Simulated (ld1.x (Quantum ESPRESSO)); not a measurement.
**An ultrasoft potential for Sr, from input to tests**

Aim: build the potential from the settings below, then test how well it stands in for the atom: other configurations, scattering, ghost states and the plane-wave cutoff that it needs.

Program: ld1.x (Quantum ESPRESSO) 7.5. Reference atom: PBEsol, scalar-relativistic, spherical and spin-unpolarised. All values are calculated.

### Step 1. Settings

The settings as typed:

```
element                 : strontium (Sr, Z = 38)
type                    : ultrasoft
frozen core             : [Ar] 3d10
valence charge          : 10
reference configuration : 4s2 4p6 4d0.5 5s1.5 5p0
partial waves           : 4s (bound): rcut 1.80, rcutus 2.05 bohr; 5s (bound): rcut 1.80, rcutus 2.05 bohr; 4p (bound): rcut 2.15, rcutus 2.70 bohr; 5p (bound, empty): rcut 2.15, rcutus 2.70 bohr; 4d (bound): rcut 1.75, rcutus 2.35 bohr; 4d channel at 0.45 Ry: rcut 1.75, rcutus 2.35 bohr
local potential         : all-electron potential smoothed inside 1.85 bohr (lloc = -2)
core correction         : not asked for
augmentation charge     : built from norm-conserving waves at rcut, not smoothed further
```

An earlier all-electron run gives the scale for the radii.

All-electron outer shells of the reference configuration (PBEsol, scalar-relativistic, ld1.x):

| shell | level (eV) | outermost node (bohr) | outermost maximum (bohr) |
| --- | --- | --- | --- |
| 3p | -255.29 | 0.19 | 0.43 |
| 3d | -127.40 | – | 0.38 |
| 4s | -40.28 | 0.59 | 1.19 |
| 4p | -22.26 | 0.61 | 1.33 |
| 5s | -3.38 | 1.65 | 3.72 |
| 5p | -1.21 | 1.97 | 4.95 |
| 4d | -1.04 | 0.65 | 2.17 |

### Step 2. Generation

The input, Sr.in:

```
 &input
   title='Sr', zed=38., rel=1, dft='PBESOL', iswitch=3,
   config='[Kr] 4d0.5 5s1.5 5p0',
   nld=3, rlderiv=2.95, eminld=-5.0, emaxld=5.0, deld=0.02
 /
 &inputp
   pseudotype=3, tm=.true., lloc=-2, rcloc=1.85,
   nlcc=.false.,
   file_pseudopw='Sr.UPF', file_wfcaegen='ae.wfc', file_wfcncgen='nc.wfc', file_beta='beta', file_chi='chi', file_wfcusgen='us.wfc'
 /
6
4S  1  0   2.00   0.00  1.80  2.05  0.0
5S  2  0   1.50   0.00  1.80  2.05  0.0
4P  2  1   6.00   0.00  2.15  2.70  0.0
5P  3  1   0.00   0.00  2.15  2.70  0.0
4D  3  2   0.50   0.00  1.75  2.35  0.0
4D  3  2   0.00   0.45  1.75  2.35  0.0
 &test
   configts(1)='4s2 4p6 4d0.5 5s1.5 5p0'
 /
```

The run is started by

```bash
$ ld1.x < Sr.in > Sr.out
```

The output, Sr.out (without the banner and most projector matrices):

```text
     Program LD1 v.7.5
     --------------------------- All-electron run ----------------------------

     Sr
     scalar relativistic calculation

     atomic number is 38.00
     dft =PBESOL   lsd =0 sic =0 latt =0  beta=0.20 tr2=1.0E-14
     Exchange-correlation= PBESOL
                           (   1   4  10   8   0   0   0)
     mesh =1221 r(mesh) = 100.72700 a.u. xmin = -7.00 dx = 0.01250
     1 Ry =  13.60569312 eV, c = 137.03599908

     n l     nl                  e(Ry)          e(Ha)          e(eV)
     1 0     1S 1( 2.00)     -1170.5235      -585.2617    -15925.7833
     2 0     2S 1( 2.00)      -158.4647       -79.2324     -2156.0222
     2 1     2P 1( 6.00)      -140.8327       -70.4163     -1916.1262
     3 0     3S 1( 2.00)       -24.4519       -12.2260      -332.6851
     3 1     3P 1( 6.00)       -18.7635        -9.3818      -255.2907
     4 0     4S 1( 2.00)        -2.9604        -1.4802       -40.2786
     4 1     4P 1( 6.00)        -1.6361        -0.8180       -22.2598
     3 2     3D 1(10.00)        -9.3640        -4.6820      -127.4032
     4 2     4D 1( 0.50)        -0.0761        -0.0381        -1.0360
     5 0     5S 1( 1.50)        -0.2482        -0.1241        -3.3773
     5 1     5P 1( 0.00)        -0.0888        -0.0444        -1.2087

     final scf error:  6.6E-15 reached in  39 iterations

     Etot =   -6355.067555 Ry,   -3177.533778 Ha,  -86465.098933 eV

     Ekin =    6516.461103 Ry,    3258.230551 Ha,   88660.970013 eV
     Encl =  -15310.810328 Ry,   -7655.405164 Ha, -208314.186786 eV
     Eh   =    2645.282150 Ry,    1322.641075 Ha,   35990.897158 eV
     Exc  =    -206.000480 Ry,    -103.000240 Ha,   -2802.779317 eV

     normalization and overlap integrals

     s(1S/1S) =  1.000000  <r> =   0.0392  <r2> =    0.0021  r(max) =   0.0257
     s(2S/2S) =  1.000000  <r> =   0.1726  <r2> =    0.0351  r(max) =   0.1459
     s(2P/2P) =  1.000000  <r> =   0.1504  <r2> =    0.0277  r(max) =   0.1165
     s(3S/3S) =  1.000000  <r> =   0.4924  <r2> =    0.2784  r(max) =   0.4382
     s(3P/3P) =  1.000000  <r> =   0.4988  <r2> =    0.2905  r(max) =   0.4328
     s(4S/4S) =  1.000000  <r> =   1.3588  <r2> =    2.1006  r(max) =   1.1911
     s(4P/4P) =  1.000000  <r> =   1.5729  <r2> =    2.8569  r(max) =   1.3330
     s(3D/3D) =  1.000000  <r> =   0.4984  <r2> =    0.3030  r(max) =   0.3772
     s(4D/4D) =  1.000000  <r> =   3.7716  <r2> =   18.7586  r(max) =   2.1704
     s(5S/5S) =  1.000000  <r> =   4.3967  <r2> =   22.0604  r(max) =   3.7151
     s(5P/5P) =  1.000000  <r> =   6.0617  <r2> =   42.5080  r(max) =   4.9526

     ------------------------ End of All-electron run ------------------------

     --------------------- Generating US pseudopotential ---------------------

      Generating local potential from pseudized AE potential:
      Matching radius rcloc =   1.8500
      Enforcing V''(0)=0 (lloc=-2)

      Local pseudo, rcloc= 1.845 Estimated cut-off energy=     9.18 Ry

      Wfc   4S  rcut= 1.799  Using Troullier-Martins method
      Wfc-us  4S rcutus= 2.039  Estimated cut-off energy=    12.86 Ry

      Wfc   5S  rcut= 1.799  Using Troullier-Martins method
      Wfc-us  5S rcutus= 2.039  Estimated cut-off energy=    25.44 Ry

      Wfc   4P  rcut= 2.143  Using Troullier-Martins method
      Wfc-us  4P rcutus= 2.684  Estimated cut-off energy=    11.88 Ry

      Wfc   5P  rcut= 2.143  Using Troullier-Martins method
      Wfc-us  5P rcutus= 2.684  Estimated cut-off energy=    22.28 Ry

      Wfc   4D  rcut= 1.755  Using Troullier-Martins method
      Wfc-us  4D rcutus= 2.369  Estimated cut-off energy=    19.84 Ry

      Wfc   4D  rcut= 1.755  Using Troullier-Martins method
      Wfc-us  4D rcutus= 2.369  Estimated cut-off energy=    21.35 Ry

     ------------------- End of pseudopotential generation -------------------

     [... the all-electron block is printed once more ...]


     Computing logarithmic derivative in   2.94817
     Computing logarithmic derivative in   2.94817
     Computing the partial wave expansion
     R is outside the sphere for l=    0 j= 0.00
     R is outside the sphere for l=    0 j= 0.00
     R is outside the sphere for l=    1 j= 0.00
     R is outside the sphere for l=    1 j= 0.00
     R is outside the sphere for l=    2 j= 0.00
     R is outside the sphere for l=    2 j= 0.00

     ---------------------- Testing the pseudopotential ----------------------

     Sr
     scalar relativistic calculation

     atomic number is 38.00   valence charge is 10.00
     dft =PBESOL   lsd =0 sic =0 latt =0  beta=0.20 tr2=1.0E-14
     mesh =1221 r(mesh) = 100.72700 xmin = -7.00 dx = 0.01250

     n l     nl             e AE (Ry)        e PS (Ry)    De AE-PS (Ry)
     1 0     4S   1( 2.00)       -2.96042       -3.04827        0.08785  !
     2 1     4P   1( 6.00)       -1.63607       -1.71643        0.08036  !
     3 2     4D   1( 0.50)       -0.07614       -0.11979        0.04364  !
     2 0     5S   1( 1.50)       -0.24823       -0.21642       -0.03181  !
     3 1     5P   1( 0.00)       -0.08884       -0.11549        0.02665  !

     eps = 7.4E-15  iter =142

     Etot =   -6355.067555 Ry,   -3177.533778 Ha,  -86465.098933 eV
     Etotps =   -61.509327 Ry,     -30.754663 Ha,    -836.877023 eV

     Ekin =      14.731366 Ry,       7.365683 Ha,     200.430445 eV
     Encl =    -116.437768 Ry,     -58.218884 Ha,   -1584.216543 eV
     Ehrt =      47.220536 Ry,      23.610268 Ha,     642.468127 eV
     Ecxc =      -8.205888 Ry,      -4.102944 Ha,    -111.646796 eV
     Epseu=       1.182427 Ry,       0.591214 Ha,      16.087745 eV

     ---------------------- End of pseudopotential test ----------------------
```

It took 1.7 s on 1 thread of Neoverse-V2, shared host. (Generation and the later configuration tests together.)

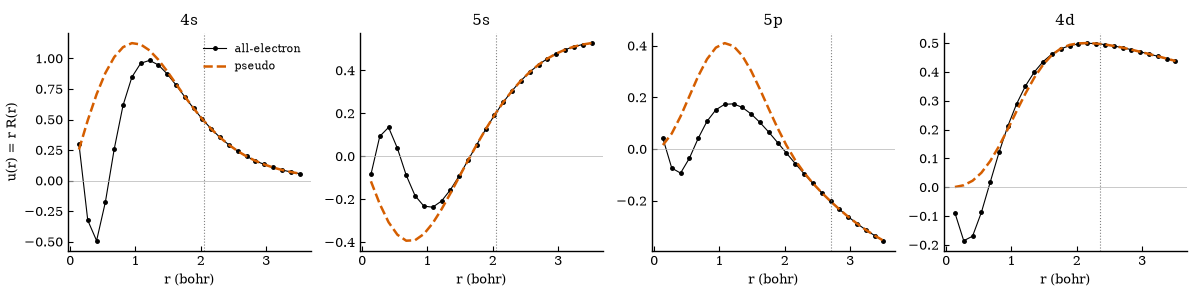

Bound waves of the atom and their pseudo partners (4s, 5s, 5p, 4d), with the matching radii dotted. The curves join 26 sampled radii, too few to resolve the innermost nodes.

### Step 3. Configuration tests

The input, Sr.test.in:

```
 &input
   title='Sr', zed=38., rel=1, dft='PBESOL', iswitch=2,
   config='[Kr] 4d0.5 5s1.5 5p0'
 /
 &test
   file_pseudo='Sr.UPF', nconf=8,
   configts(1)='4s2 4p6 4d0.5 5s1.5 5p0',
   configts(2)='4s2 4p6 4d0 5s2 5p0',
   configts(3)='4s2 4p6 4d0 5s1 5p0',
   configts(4)='4s2 4p6 4d0 5s0 5p0',
   configts(5)='4s2 4p6 4d0 5s0 5p1',
   configts(6)='4s2 4p5 4d0 5s2 5p0',
   configts(7)='4s2 4p6 4d1 5s0 5p0',
   configts(8)='4s2 4p6 4d0 5s0 5p2'
 /
```

The run is started by

```bash
$ ld1.x < Sr.test.in > Sr.test.out
```

Sr.test.out, the pseudopotential blocks, each with the warnings that came before it:

```text
     ---------------------- Testing the pseudopotential ----------------------

     Sr
     scalar relativistic calculation

     atomic number is 38.00   valence charge is 10.00
     dft =PBESOL   lsd =0 sic =0 latt =0  beta=0.20 tr2=1.0E-14
     mesh =1221 r(mesh) = 100.72700 xmin = -7.00 dx = 0.01250

     n l     nl             e AE (Ry)        e PS (Ry)    De AE-PS (Ry)
     1 0     4S   1( 2.00)       -2.96042       -3.04827        0.08785  !
     2 1     4P   1( 6.00)       -1.63607       -1.71643        0.08036  !
     3 2     4D   1( 0.50)       -0.07614       -0.11979        0.04364  !
     2 0     5S   1( 1.50)       -0.24823       -0.21642       -0.03181  !
     3 1     5P   1( 0.00)       -0.08884       -0.11549        0.02665  !

     eps = 8.4E-15  iter = 73

     Etot =   -6355.067555 Ry,   -3177.533778 Ha,  -86465.098933 eV
     Etotps =   -61.509327 Ry,     -30.754663 Ha,    -836.877023 eV

     Ekin =      14.731366 Ry,       7.365683 Ha,     200.430444 eV
     Encl =    -116.437768 Ry,     -58.218884 Ha,   -1584.216544 eV
     Ehrt =      47.220536 Ry,      23.610268 Ha,     642.468127 eV
     Ecxc =      -8.205888 Ry,      -4.102944 Ha,    -111.646796 eV
     Epseu=       1.182428 Ry,       0.591214 Ha,      16.087747 eV

     ---------------------- End of pseudopotential test ----------------------

     Warning: n=2, l=1 expected 0 nodes, found 1
     Warning: n=3, l=1 expected 1 nodes, found 2
     ---------------------- Testing the pseudopotential ----------------------

     Sr
     [...]
     n l     nl             e AE (Ry)        e PS (Ry)    De AE-PS (Ry)
     1 0     4S   1( 2.00)       -3.00421       -3.13339        0.12919  !
     2 1     4P   1( 6.00)       -1.67627       -1.79543        0.11916  !
     3 2     4D   1( 0.00)       -0.09461       -0.12300        0.02838  !
     2 0     5S   1( 2.00)       -0.25989       -0.23759       -0.02230  !
     3 1     5P   1( 0.00)       -0.09321       -0.09321        0.00000

     eps = 7.6E-15  iter = 78

     Etot =   -6355.151999 Ry,   -3177.575999 Ha,  -86466.247847 eV
     Etotps =   -61.552736 Ry,     -30.776368 Ha,    -837.467632 eV
     dEtot_ae =      -0.084444 Ry
     dEtot_ps =      -0.043409 Ry,   Delta E=      -0.041035 Ry

     [...]
     ---------------------- End of pseudopotential test ----------------------

     ---------------------- Testing the pseudopotential ----------------------

     Sr
     [...]
     n l     nl             e AE (Ry)        e PS (Ry)    De AE-PS (Ry)
     1 0     4S   1( 2.00)       -3.47093       -3.55580        0.08487  !
     2 1     4P   1( 6.00)       -2.13993       -2.21557        0.07564  !
     3 2     4D   1( 0.00)       -0.49912       -0.54277        0.04364  !
     2 0     5S   1( 1.00)       -0.61304       -0.55121       -0.06183  !
     3 1     5P   1( 0.00)       -0.39695       -0.39695        0.00000

     eps = 5.5E-15  iter = 46

     Etot =   -6354.718679 Ry,   -3177.359339 Ha,  -86460.352225 eV
     Etotps =   -61.160256 Ry,     -30.580128 Ha,    -832.127668 eV
     dEtot_ae =       0.348877 Ry
     dEtot_ps =       0.349071 Ry,   Delta E=      -0.000195 Ry

     [...]
     ---------------------- End of pseudopotential test ----------------------
```

5 tests gave no usable energy difference (4s2 4p6 4d0 5s0 5p0; 4s2 4p6 4d0 5s0 5p1; 4s2 4p5 4d0 5s2 5p0; 4s2 4p6 4d1 5s0 5p0; others); the test run stopped with "negative rho".

The tests as a table, with energies relative to 4s2 4p6 4d0.5 5s1.5 5p0. A star marks tests that logged a warning.

```csv
valence configuration,charge,ΔE all-electron (eV),error AE − PS (meV)
4s2 4p6 4d0 5s2 5p0 *,0,-1.149,-558
4s2 4p6 4d0 5s1 5p0,+1,4.747,-2.7
```

### Step 4. Scattering by logarithmic derivatives

Taken from the files of the generation run. The phase is arctan(r·u′/u) with u = r·R, unwrapped, with energies in Ry. A pole is an energy at which the radial function vanishes at the test radius. The pseudo phase is shifted by a multiple of π to meet the all-electron one at the reference energy. Levels narrower than the energy grid can be missing from the poles. Left out: p, where the overlap operator is not positive , so their phases aren't trusted. The last column is the largest difference on the grid between −1 and +1 Ry.

| channel | radius (bohr) | reference (Ry) | poles AE | poles PS | window around the reference with phases within 0.05 rad (Ry) | largest difference near zero (rad) |
| --- | --- | --- | --- | --- | --- | --- |
| s | 2.95 | -0.25 | -2.90, 2.59 | -2.99, 1.20 | not even at the reference energy | 1.219 |
| d | 2.95 | -0.08 | 0.70 | 0.62 | not even at the reference energy | 0.294 |

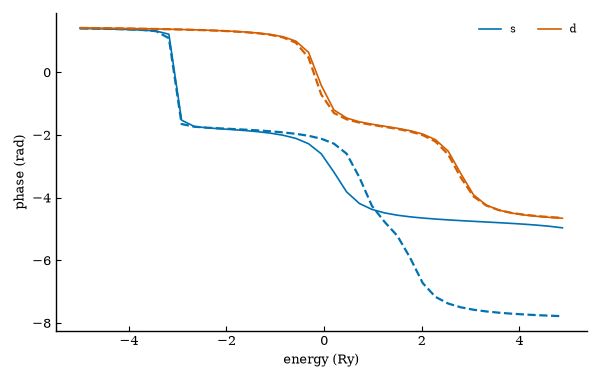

Phases by channel: all-electron solid, pseudo dashed.

### Step 5. Plane-wave convergence, by spherical Bessel functions

This step uses the generator's waves and projectors in a separate script. Basis: spherical Bessel functions vanishing at 20 bohr, q² up to the cutoff; potential fixed at the reference.

Even at 400 Ry an occupied level stays 239 mRy from its reference, so no cutoffs are read; the levels have long settled, so the basis size isn't the cause: the level found isn't the valence state, or the test fails for this file. The overlap operator is not positive in p (lowest eigenvalue -4.877), so the test is not defined there. The ghost test is not conclusive.

### Step 6. Results

| quantity | value |
| --- | --- |
| cutoffs | not determined |
| bound ghosts | not determined |
| largest miss of a reference level | 1195 meV (4s) |
| largest test error (AE − PS) | -558 meV, for 4s2 4p6 4d0 5s2 5p0 (this test logged a warning) (5 tests unsolved) |
| largest phase difference near zero energy, channels read | 1.219 rad |
| lowest eigenvalue of the overlap (Bessel basis) | -4.877 (p) |

**Reading.** The overlap operator is not positive definite in p, so a plane-wave run would break down once the basis is large enough. Already in the reference configuration the 4s level is off by 1195 meV. The worst unpolarised test, 4s2 4p6 4d0 5s2 5p0, is off by 558 meV on 1.1 eV; by total energies transferability rates as poor. The test run broke off, so later configurations gave nothing; the verdict rests on few tests. Even at 400 Ry an occupied level stays 239 mRy from its reference, so no cutoffs are read; the levels have long settled, so the basis size isn't the cause: the level found isn't the valence state, or the test fails for this file. Ghosts could not be judged. Of the channels read, s scatters worst near zero energy, by up to 1.22 rad. In the s channel the atom's pole at 2.59 Ry sits lower, at 1.20 Ry, in the pseudo curve.
